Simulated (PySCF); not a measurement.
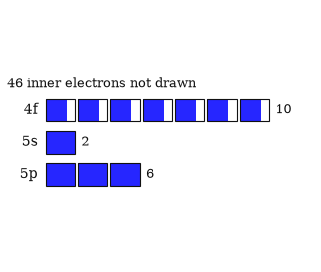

**Figure 1.** The outer shells of the nominal configuration: a box for each of the 2l + 1 orbitals, shaded by the share of the shell that is filled, with the electron count at the right.

**Atomic calculation for Dy²⁺**

Dy²⁺, configuration 1s2 2s2 2p6 3s2 3p6 3d10 4s2 4p6 4d10 4f10 5s2 5p6, multiplicity 5. Computed at this level: unrestricted r2SCAN, x2c-TZVPPall, spin-free X2C-1e, Gaussian nucleus (PySCF).

### The input
```python
from pyscf import gto, scf, dft, mp, cc
import basis_set_exchange as bse
mol = gto.M(atom="Dy 0 0 0", charge=2, spin=4, symmetry="D2h",
            basis=gto.basis.parse(bse.get_basis("x2c-TZVPPall", elements=["Dy"], fmt="nwchem")),
            nucmod="G")
mf = dft.UKS(mol, xc="R2SCAN").sfx2c1e()
mf.irrep_nelec = {'Ag': (9, 9), 'B1g': (2, 2), 'B2g': (2, 2), 'B3g': (2, 2), 'Au': (1, 0), 'B1u': (6, 4), 'B2u': (6, 6), 'B3u': (6, 5)}
mf.kernel()
```

The script is an equivalent of what the driver set up; the driver started from orbitals of its own, so the log can be shorter than this script's would be, and it computed the properties (radii, ⟨L²⟩, response) afterwards. It held the occupations shell by shell, which the script's counts by irreducible representation don't always enforce.

Hardware: 1 CPU thread, shared host.

### Output (extracts)
```
damping factor = 0
level_shift factor = 0
DIIS = <class 'pyscf.scf.diis.CDIIS'>
diis_start_cycle = 1
diis_space = 10
diis_damp = 0
SCF conv_tol = 1e-09
SCF conv_tol_grad = None
number electrons alpha = 34  beta = 30
XC functionals = R2SCAN
    J. W. Furness, A. D. Kaplan, J. Ning, J. P. Perdew, and J. Sun.,  J. Phys. Chem. Lett. 11, 8208-8215 (2020)
    J. W. Furness, A. D. Kaplan, J. Ning, J. P. Perdew, and J. Sun.,  J. Phys. Chem. Lett. 11, 9248-9248 (2020)
    J. W. Furness, A. D. Kaplan, J. Ning, J. P. Perdew, and J. Sun.,  J. Phys. Chem. Lett. 11, 8208-8215 (2020)
    J. W. Furness, A. D. Kaplan, J. Ning, J. P. Perdew, and J. Sun.,  J. Phys. Chem. Lett. 11, 9248-9248 (2020)
cycle= 1 E= -12156.2354834108  delta_E= -0.00888  |g|= 0.492  |ddm|= 0.259
cycle= 2 E= -12156.1500920833  delta_E= 0.0854  |g|= 1.08  |ddm|= 0.473
cycle= 3 E= -12156.2597900244  delta_E= -0.11  |g|= 0.0307  |ddm|= 0.304
cycle= 4 E= -12156.2599235799  delta_E= -0.000134  |g|= 0.00431  |ddm|= 0.0166
cycle= 5 E= -12156.2599257528  delta_E= -2.17e-06  |g|= 6.49e-05  |ddm|= 0.00166
cycle= 6 E= -12156.2599257538  delta_E= -9.6e-10  |g|= 1.2e-05  |ddm|= 6.64e-05
converged SCF energy = -12156.2599257538  <S^2> = 6.0042389  2S+1 = 5.0016953
```

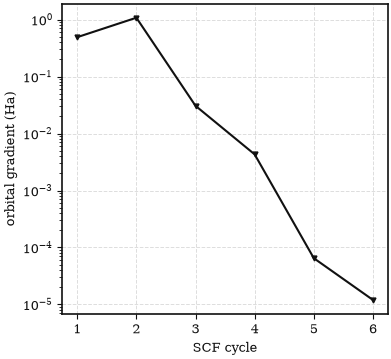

**Figure 2.** Convergence: orbital gradient against the SCF cycle. The residual comes down, with one marked jump up, by a factor of about 2, at step 2. It goes from 0.49 to 1.2×10⁻⁵ in 6 steps.

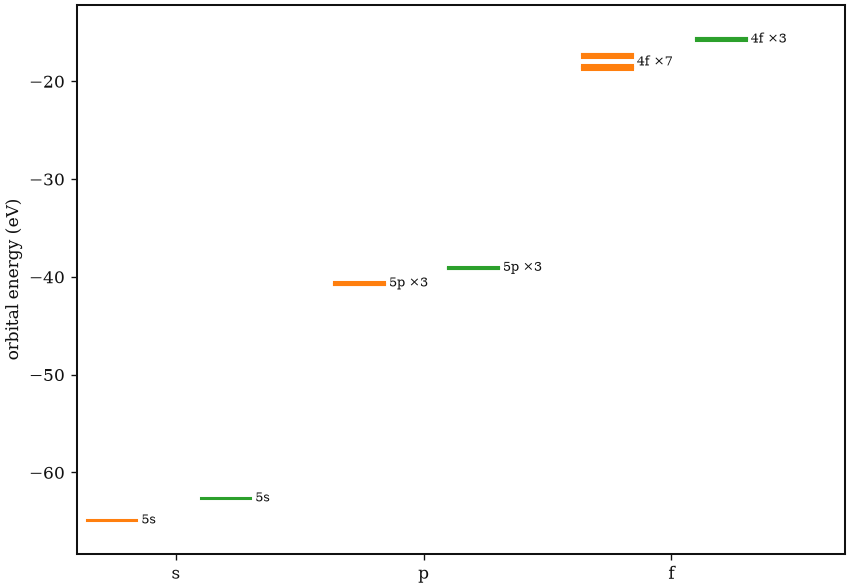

**Figure 3.** Orbital energies of the mean field, from the top down to −64.9 eV, by angular momentum, α spin at the left of each column and β at the right; ×n counts the orbitals under one label. The highest filled orbital is 4f β at −15.6 eV, the lowest empty one s α at −13.4 eV.

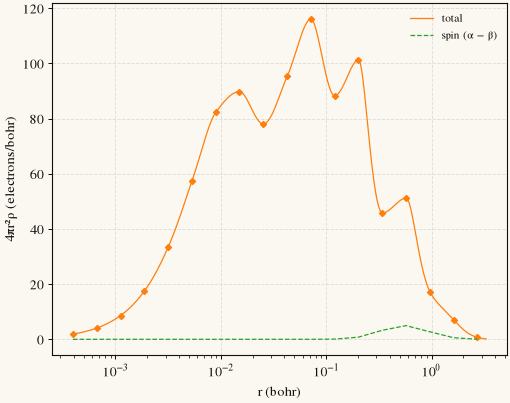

**Figure 4.** Spherically averaged radial density 4πr²ρ of the mean field and its spin part; markers are the stored points, which are sparse, and the line is a monotone interpolation between them. The largest stored value is 116 electrons/bohr at r = 0.072 bohr. Root-mean-square radii of the shells: 4s 0.564, 4p 0.599, 4d 0.658, 4f 0.986, 5s 1.39, 5p 1.64 bohr.

### Key numbers

```
      quantity                   value
       outcome               converged
  total energy     −12156.2599 hartree
          ⟨S²⟩                   6.004
          ⟨L²⟩                   34.01
SCF iterations                       6
      CPU time  13 s (integrals apart)
```

### Remarks

Radii and densities are those of the two-component orbitals, without the picture-change correction, so the innermost s shells come out slightly too small (about 1 % for 1s near Z = 40, more for heavier atoms). ⟨L²⟩ departs from that of the intended term, so the determinant mixes terms.
